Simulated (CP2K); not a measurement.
# S2F2 (Difluorodisulfane): PBE0/TZV2P-MOLOPT-PBE0-GTH (core potential)

What is the vertical ionisation energy of S2F2 (Difluorodisulfane) at PBE0/TZV2P-MOLOPT-PBE0-GTH (core potential)? 

The results are computed with CP2K 2026.2.

3 further runs of the same task are left out: 2 that didn't finish, 1 set aside as unsound or not needed.

### Step 1. The system as given

The species is S2F2 (4 atoms), meant as a singlet with charge 0. SMILES: `FSSF`. The coordinates come from a PBE0-D4/def2-TZVP relaxation.

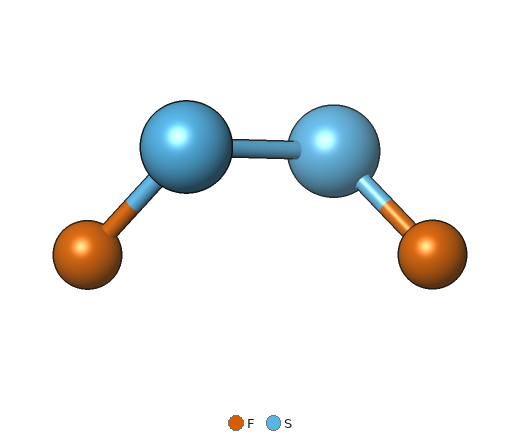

The structure, seen from a chosen angle (fluorine orange, sulfur blue).

### Step 2. A single-point energy at PBE0/TZV2P-MOLOPT-PBE0-GTH (core potential)

The input, calc.inp:

```
&GLOBAL
  PROJECT_NAME calc
  RUN_TYPE ENERGY
  PRINT_LEVEL MEDIUM
&END GLOBAL

&FORCE_EVAL
  METHOD QS
  &DFT
    BASIS_SET_FILE_NAME BASIS_MOLOPT_UZH
    BASIS_SET_FILE_NAME BASIS_ADMM_UZH
    POTENTIAL_FILE_NAME POTENTIAL_UZH
    CHARGE 0
    MULTIPLICITY 1
    &QS
      METHOD GPW
      EPS_DEFAULT 1.0E-10
    &END QS
    &MGRID
      CUTOFF 400
      REL_CUTOFF 50
      NGRIDS 4
    &END MGRID
    &POISSON
      PERIODIC NONE
      POISSON_SOLVER MULTIPOLE
    &END POISSON
    &SCF
      SCF_GUESS ATOMIC
      EPS_SCF 1.0E-06
      MAX_SCF 150
      ADDED_MOS 10
      &DIAGONALIZATION
        ALGORITHM STANDARD
      &END DIAGONALIZATION
      &MIXING
        METHOD DIRECT_P_MIXING
        ALPHA 0.4
      &END MIXING
    &END SCF
    &XC
      &XC_FUNCTIONAL
        &PBE
          SCALE_X 0.75
          SCALE_C 1.0
        &END PBE
      &END XC_FUNCTIONAL
      &HF
        FRACTION 0.25
        &SCREENING
          EPS_SCHWARZ 1.0E-09
          SCREEN_ON_INITIAL_P F
        &END SCREENING
        &INTERACTION_POTENTIAL
          POTENTIAL_TYPE COULOMB
        &END INTERACTION_POTENTIAL
        &MEMORY
          MAX_MEMORY 1050
        &END MEMORY
      &END HF
    &END XC
    &AUXILIARY_DENSITY_MATRIX_METHOD
      ADMM_TYPE ADMMS
      EXCH_CORRECTION_FUNC PBEX
    &END AUXILIARY_DENSITY_MATRIX_METHOD
    &PRINT
      &MOMENTS
        PERIODIC F
        REFERENCE COM
        MAX_MOMENT 1
      &END MOMENTS
      &MO ON
        ENERGIES T
        OCCUPATION_NUMBERS T
        NDIGITS 6
        &EACH
          QS_SCF 0
        &END EACH
        ADD_LAST NUMERIC
      &END MO
      &HIRSHFELD OFF
      &END HIRSHFELD
    &END PRINT
  &END DFT
  &SUBSYS
    &CELL
      ABC [angstrom] 10 8.1 9.1
      PERIODIC NONE
    &END CELL
    &COORD
      F     -1.783750    -0.199930    -0.621590
      S     -0.467670     0.764150    -0.632370
      S      1.044990    -0.276390    -0.184720
      F      1.206410    -0.287820     1.438680
    &END COORD
    &TOPOLOGY
      &CENTER_COORDINATES
      &END CENTER_COORDINATES
    &END TOPOLOGY
    &KIND F
      BASIS_SET ORB TZV2P-MOLOPT-PBE0-GTH-q7
      BASIS_SET AUX_FIT admm-tzp-q7
      POTENTIAL GTH-PBE0-q7
    &END KIND
    &KIND S
      BASIS_SET ORB TZV2P-MOLOPT-PBE0-GTH-q6
      BASIS_SET AUX_FIT admm-tzp-q6
      POTENTIAL GTH-PBE0-q6
    &END KIND
  &END SUBSYS
&END FORCE_EVAL
```

Command:

```console
$ OMP_NUM_THREADS=1 cp2k.psmp -i calc.inp > calc.out 2>&1
```

What it wrote:

```text
CP2K| version string:                                       CP2K version 2026.2
[...]
 GLOBAL| Method name                                                        CP2K
[...]
 GLOBAL| Run type                                                         ENERGY
[...]
 DFT| Spin restricted Kohn-Sham (RKS) calculation                            RKS
 DFT| Multiplicity                                                             1
[...]
 DFT| Charge                                                                   0
[...]
 FUNCTIONAL| PBE:
 QS| Method:                                                                 GPW
[...]
 QS| Density cutoff [a.u.]:                                                200.0
[...]
 QS| Relative density cutoff [a.u.]:                                        25.0
[...]
                             - Atoms:                                          4
[...]
                             - Spherical basis functions:                    116
[...]
 Number of electrons:                                                         26
[...]
     1 P_Mix/Diag. 0.40E+00    2.0     1.59803816       -67.0700043348 -6.71E+01
[...]
    16 DIIS/Diag.  0.97E-06    1.5     0.00000082       -68.8011418594 -7.60E-12
  *** SCF run converged in    16 steps ***
[...]
  Overlap energy of the core charge distribution:               0.00000002867574
  Self energy of the core charge distribution:               -179.06777746304337
  Core Hamiltonian energy:                                     47.07263445916156
  Hartree energy:                                              76.93375855205795
  Exchange-correlation energy:                                -10.58526923399999
  Hartree-Fock Exchange energy:                                -3.15448820226913
  Total energy:                                               -68.80114185941724
[...]
                     Mulliken Population Analysis
 #  Atom  Element  Kind  Atomic population                           Net charge
       1     F        1          7.222387                             -0.222387
       2     S        2          5.777747                              0.222253
       3     S        2          5.778054                              0.221946
       4     F        1          7.221811                             -0.221811
 # Total charge                             26.000000                 -0.000000
[...]
  Dipole moment [Debye]
    X=  0.7682900E+00 Y=  0.6465257E+00 Z= -0.1073234E+01  Total=      1.4697269
 ENERGY| Total FORCE_EVAL ( QS ) energy [hartree]            -68.801141859417243
[...]
```

Run time: 26 s. Hardware: 1 thread of Arm Neoverse V2, shared host; peak memory 0.77 GiB.

### Step 3. The doublet cation

The input, molecule.inp:

```
&GLOBAL
  PROJECT_NAME molecule
  RUN_TYPE ENERGY
  PRINT_LEVEL MEDIUM
&END
&FORCE_EVAL
  METHOD QUICKSTEP
  &DFT
    BASIS_SET_FILE_NAME BASIS_MOLOPT_UZH
    BASIS_SET_FILE_NAME BASIS_ADMM_UZH
    POTENTIAL_FILE_NAME POTENTIAL_UZH
    CHARGE 1
    MULTIPLICITY 2
    LSD T
    &QS
      METHOD GPW
      EPS_DEFAULT 1.0E-10
    &END
    &MGRID
      CUTOFF 400
      REL_CUTOFF 50
      NGRIDS 4
    &END
    &POISSON
      PERIODIC NONE
      POISSON_SOLVER MULTIPOLE
    &END
    &SCF
      SCF_GUESS ATOMIC
      EPS_SCF 1.0E-06
      MAX_SCF 50
      &OT ON
        MINIMIZER DIIS
        PRECONDITIONER FULL_ALL
      &END
      &OUTER_SCF
        EPS_SCF 1.0E-06
        MAX_SCF 8
      &END
    &END
    &XC
      &XC_FUNCTIONAL
        &PBE
          SCALE_X 0.75
          SCALE_C 1.0
        &END
      &END
      &HF
        FRACTION 0.25
        &SCREENING
          EPS_SCHWARZ 1.0E-09
          SCREEN_ON_INITIAL_P F
        &END
        &INTERACTION_POTENTIAL
          POTENTIAL_TYPE COULOMB
        &END
        &MEMORY
          MAX_MEMORY 1050
        &END
      &END
    &END
    &AUXILIARY_DENSITY_MATRIX_METHOD
      ADMM_TYPE ADMMS
      EXCH_CORRECTION_FUNC PBEX
    &END
    &PRINT
      &MOMENTS
        PERIODIC F
        REFERENCE COM
        MAX_MOMENT 1
      &END
      &MO_CUBES
        NLUMO 3
        NHOMO -1
        WRITE_CUBE F
      &END
      &HIRSHFELD OFF
      &END
    &END
  &END
  &SUBSYS
    &CELL
      ABC [angstrom] 10 8.1 9.1
      PERIODIC NONE
    &END
    &COORD
      F      3.504920     3.611905     3.525255
      S      4.821000     4.575985     3.514475
      S      6.333660     3.535445     3.962125
      F      6.495080     3.524015     5.585525
    &END
    &KIND F
      BASIS_SET ORB TZV2P-MOLOPT-PBE0-GTH-q7
      BASIS_SET AUX_FIT admm-tzp-q7
      POTENTIAL GTH-PBE0-q7
    &END
    &KIND S
      BASIS_SET ORB TZV2P-MOLOPT-PBE0-GTH-q6
      BASIS_SET AUX_FIT admm-tzp-q6
      POTENTIAL GTH-PBE0-q6
    &END
  &END
&END
```

Command:

```console
$ OMP_NUM_THREADS=1 cp2k.psmp molecule.inp > molecule.out
```

What it wrote, shortened:

```text
CP2K| version string:                                       CP2K version 2026.2
[...]
 GLOBAL| Method name                                                        CP2K
[...]
 GLOBAL| Run type                                                         ENERGY
[...]
 DFT| Spin unrestricted (spin-polarized) Kohn-Sham calculation               UKS
 DFT| Multiplicity                                                             2
[...]
 DFT| Charge                                                                   1
[...]
 FUNCTIONAL| PBE:
 QS| Method:                                                                 GPW
[...]
 QS| Density cutoff [a.u.]:                                                200.0
[...]
 QS| Relative density cutoff [a.u.]:                                        25.0
[...]
                             - Atoms:                                          4
[...]
                             - Spherical basis functions:                    116
[...]
 Number of electrons:                                                         13
[...]
     1 OT DIIS     0.15E+00    4.4     0.08430140       -66.3731200262 -6.64E+01
[...]
    10 OT DIIS     0.15E+00    3.9     0.00000053       -68.4033371231 -2.23E-09
  *** SCF run converged in    10 steps ***
[...]
  Overlap energy of the core charge distribution:               0.00000002867574
  Self energy of the core charge distribution:               -179.06777746304337
  Core Hamiltonian energy:                                     46.56516462373416
  Hartree energy:                                              77.46192759798969
  Exchange-correlation energy:                                -10.30027261774523
  Hartree-Fock Exchange energy:                                -3.06237929271279
  Total energy:                                               -68.40333712310181
[...]
                     Mulliken Population Analysis
 #  Atom  Element  Kind  Atomic population (alpha,beta) Net charge  Spin moment
       1     F        1         3.600968     3.491139    -0.092107     0.109830
       2     S        2         2.904832     2.498676     0.596492     0.406156
       3     S        2         2.893962     2.517431     0.588606     0.376531
[...]
  Dipole moment [Debye]
    X=  0.1038953E+01 Y=  0.9247302E+00 Z= -0.1501281E+01  Total=      2.0465568
[...]
 HOMO - LUMO gap [eV] :    2.348157
 ENERGY| Total FORCE_EVAL ( QS ) energy [hartree]            -68.403337123101807
[...]
```

Run time: 4 min. Hardware: 1 thread of Arm Neoverse V2, shared host; peak memory 1 GiB.

### Step 4. What came out

Level: PBE0/TZV2P-MOLOPT-PBE0-GTH (core potential).

```
                                          quantity         value
                        singlet S2F2: total energy  -68.80114 Eh
                       singlet S2F2: dipole moment        1.47 D
                         singlet S2F2: HOMO energy      -8.43 eV
                         singlet S2F2: LUMO energy      -1.65 eV
                       singlet S2F2: HOMO–LUMO gap       6.78 eV
                      doublet cation: total energy  -68.40334 Eh
doublet cation: HOMO energy (highest over α and β)     -15.55 eV
 doublet cation: LUMO energy (lowest over α and β)     -13.20 eV
                              doublet cation: ⟨S²⟩         0.773
vertical ionisation energy (to the doublet cation)     10.825 eV
```

In words: Removing an electron at fixed nuclei costs 10.82 eV (250 kcal/mol). −ε(HOMO) before ionisation, 8.43 eV, is 2.39 eV below this ionisation energy.
